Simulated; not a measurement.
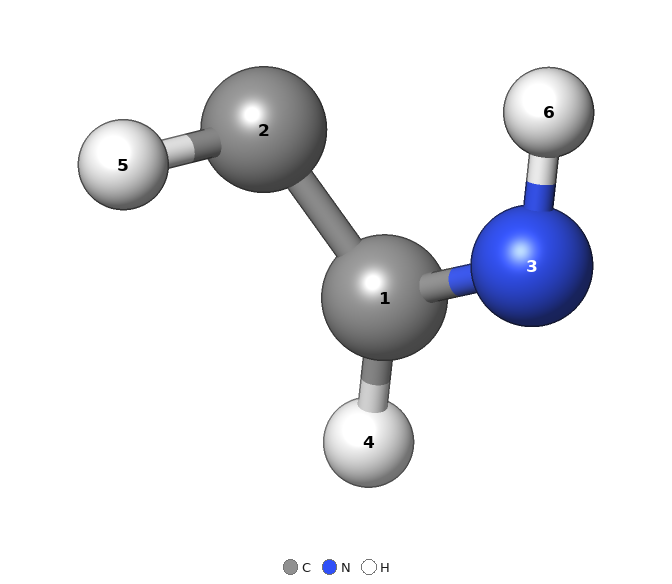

The computed structure is the end point of a PBE-D4/def2-SVP optimisation. No frequency run is at hand to confirm it as a minimum.

How are the neighbours of atom 2 arranged?

Answer. C2 has 2 neighbours (C1 at 1.38, H5 at 1.12 Å); the arrangement is bent.

How are the neighbours of atom 3 arranged?

Answer. N3 has 2 neighbours (C1 at 1.32, H6 at 1.04 Å); the arrangement is bent.

What is the geometry at C1?

Answer. C1 has 3 neighbours (C2 at 1.38, N3 at 1.32, H4 at 1.11 Å); the arrangement is trigonal planar.

The run behind this (6 atoms in its input) took 8 s of wall time on 2 threads of AMD EPYC 7B13. The host was shared, and the program was a development build.
